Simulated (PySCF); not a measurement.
# AlH₃SeO₂: property calculation

System: AlH₃SeO₂.
Method: CAM-B3LYP/cc-pVDZ, RKS (PySCF 2.14.0).

The geometry comes from this level: PBE0-D4/def2-TZVP.

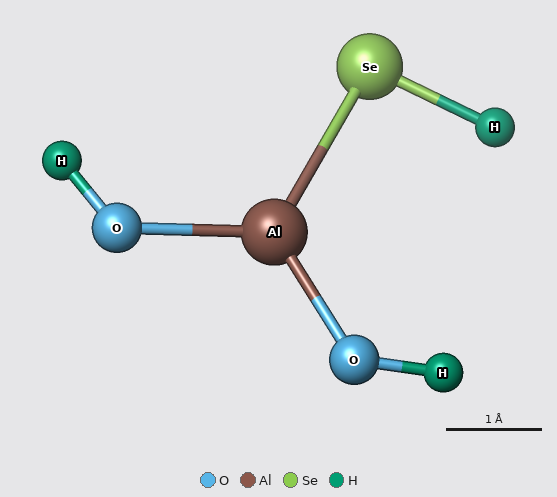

Fig. 1: The structure as given in the input (ball-and-stick view, seen at a tilt). Sticks mark near contacts. Bond lengths as drawn: Al–O 1.68 Å, Al–Se 2.32 Å, H–O 0.95 Å and H–Se 1.47 Å.

**Results in brief**

```tsv
quantity	value
outcome	converged
total energy	−2796.433416 hartree
basis functions	88
HOMO	−8.45 eV
LUMO	0.63 eV
dipole moment	1.46 D
hardware	1 thread of Arm Neoverse V1, 24 GiB of memory available, shared host
wall time	58 s
peak memory	0.47 GiB
```

**Input (calc.py)**
```python
import numpy
from pyscf import gto, scf, dft, lo

molecule = gto.M(
    atom='''
O     -1.189100     1.089100     0.514300
Al     0.125700     0.056300     0.305700
O      1.194200    -0.087600     1.599700
Se     0.510000    -1.144200    -1.640400
H     -1.858600     1.249700    -0.146600
H      1.972700    -0.640100     1.596500
H     -0.693800    -0.591100    -2.274700
''',
    basis='cc-pvdz',
    charge=0,
    verbose=3,
    max_memory=1860,
    spin=0,
)

myscf = dft.RKS(molecule)
myscf.xc = 'cam-b3lyp'
myscf.conv_tol = 1e-10
myscf.grids.level = 7
myscf.kernel()
if not myscf.converged:
    myscf = myscf.newton().run(myscf.mo_coeff, myscf.mo_occ)

e_tot = myscf.e_tot
print('E = %.10f Eh' % e_tot)
myscf.analyze()
quad = myscf.quad_moment()
occ = myscf.mo_coeff[:, myscf.mo_occ > 0]
iaos = lo.vec_lowdin(lo.iao.iao(molecule, occ), myscf.get_ovlp())
c = iaos.T @ myscf.get_ovlp() @ occ
pop_iao, q_iao = scf.hf.mulliken_pop(lo.iao.reference_mol(molecule), (c * myscf.mo_occ[myscf.mo_occ > 0]) @ c.T, numpy.eye(c.shape[0]), verbose=0)
print('IAO charges', numpy.round(q_iao, 4))
```

Command:
```bash
OMP_NUM_THREADS=1 python calc.py
```

**Log**
```
converged SCF energy = -2796.43341582091
E = -2796.4334158209 Eh
**** MO energy ****
MO #1   energy= -453.980012699961  occ= 2
MO #2   energy= -58.1630842464964  occ= 2
MO #3   energy= -56.1564790461729  occ= 2
MO #4   energy= -52.2186357289966  occ= 2
MO #5   energy= -52.2173167398147  occ= 2
MO #6   energy= -52.2161410533078  occ= 2
MO #7   energy= -19.2032843701943  occ= 2
MO #8   energy= -19.2008041751782  occ= 2
MO #9   energy= -7.898994026086    occ= 2
MO #10  energy= -5.84557305861831  occ= 2
MO #11  energy= -5.84052842558794  occ= 2
MO #12  energy= -5.83519433685716  occ= 2
MO #13  energy= -4.24323621039475  occ= 2
MO #14  energy= -2.79824467549054  occ= 2
MO #15  energy= -2.7956282683477   occ= 2
MO #16  energy= -2.79445442028362  occ= 2
MO #17  energy= -2.19631480887784  occ= 2
MO #18  energy= -2.19481144967574  occ= 2
MO #19  energy= -2.19034427450141  occ= 2
MO #20  energy= -2.18636124192839  occ= 2
MO #21  energy= -2.1859319044836   occ= 2
MO #22  energy= -1.06243461962166  occ= 2
MO #23  energy= -1.05271439173716  occ= 2
MO #24  energy= -0.778847441144343 occ= 2
MO #25  energy= -0.596692177197967 occ= 2
MO #26  energy= -0.546184840166823 occ= 2
MO #27  energy= -0.464626611521546 occ= 2
MO #28  energy= -0.435039278943166 occ= 2
MO #29  energy= -0.407053207899875 occ= 2
MO #30  energy= -0.402537671176133 occ= 2
MO #31  energy= -0.381408995268421 occ= 2
MO #32  energy= -0.355369019124554 occ= 2
MO #33  energy= -0.310662509157551 occ= 2
MO #34  energy= 0.0230629657742289 occ= 0
MO #35  energy= 0.0504768978722572 occ= 0
MO #36  energy= 0.0527954336157382 occ= 0
MO #37  energy= 0.0887345969831164 occ= 0
MO #38  energy= 0.130160669785989  occ= 0
MO #39  energy= 0.171577929449947  occ= 0
MO #40  energy= 0.196610708590665  occ= 0
MO #41  energy= 0.234211788939036  occ= 0
MO #42  energy= 0.249872498762819  occ= 0
MO #43  energy= 0.311428191123228  occ= 0
MO #44  energy= 0.330689848968776  occ= 0
MO #45  energy= 0.356028575668806  occ= 0
MO #46  energy= 0.362820948168037  occ= 0
MO #47  energy= 0.390025360361139  occ= 0
MO #48  energy= 0.450018679597773  occ= 0
MO #49  energy= 0.53763901967635   occ= 0
MO #50  energy= 0.539261240570371  occ= 0
MO #51  energy= 0.573747193351088  occ= 0
MO #52  energy= 0.587821628064026  occ= 0
MO #53  energy= 0.599421479721581  occ= 0
MO #54  energy= 0.633713384570478  occ= 0
MO #55  energy= 0.698487852099973  occ= 0
MO #56  energy= 0.725057514320721  occ= 0
MO #57  energy= 0.753050038009124  occ= 0
MO #58  energy= 0.770539215108652  occ= 0
MO #59  energy= 0.810474205841198  occ= 0
MO #60  energy= 0.959001277009226  occ= 0
MO #61  energy= 1.01842914995558   occ= 0
MO #62  energy= 1.069726595188     occ= 0
MO #63  energy= 1.09350896462721   occ= 0
MO #64  energy= 1.15458926989805   occ= 0
MO #65  energy= 1.16892909719778   occ= 0
MO #66  energy= 1.20053736942496   occ= 0
MO #67  energy= 1.40859474805776   occ= 0
MO #68  energy= 1.41055921848031   occ= 0
MO #69  energy= 1.45919562399076   occ= 0
MO #70  energy= 1.46341414284037   occ= 0
MO #71  energy= 1.48593117551264   occ= 0
MO #72  energy= 1.49307603020866   occ= 0
MO #73  energy= 1.63329656321963   occ= 0
MO #74  energy= 1.96448635886692   occ= 0
MO #75  energy= 1.97124617297581   occ= 0
MO #76  energy= 2.09185793518091   occ= 0
MO #77  energy= 2.21291582536784   occ= 0
MO #78  energy= 2.23802014233946   occ= 0
MO #79  energy= 2.69700379085776   occ= 0
MO #80  energy= 2.75508584137094   occ= 0
MO #81  energy= 2.78949322303657   occ= 0
MO #82  energy= 2.87171907655546   occ= 0
MO #83  energy= 2.9926448636052    occ= 0
MO #84  energy= 3.00668777043325   occ= 0
MO #85  energy= 3.04236024674217   occ= 0
MO #86  energy= 3.05717616057227   occ= 0
MO #87  energy= 3.72527385312665   occ= 0
MO #88  energy= 3.76014625108141   occ= 0
 ** Mulliken atomic charges  **
charge of    0O =     -0.71243
charge of    1Al =      0.97672
charge of    2O =     -0.71445
charge of    3Se =     -0.28049
charge of    4H =      0.33287
charge of    5H =      0.33403
charge of    6H =      0.06376
Dipole moment(X, Y, Z, Debye): -0.34638, -0.39449, -1.35786
Traceless quadrupole moment (Debye*A):

IAO charges [-0.7971  1.1262 -0.7999 -0.3041  0.3592  0.3604  0.0553]
```

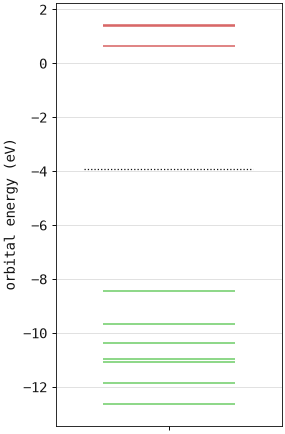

Fig. 2: Orbital energies near the frontier; the dotted line parts filled from empty levels, and levels within 0.02 eV of each other stand side by side. Highest filled −8.45 eV, lowest empty 0.63 eV, 9.08 eV apart.
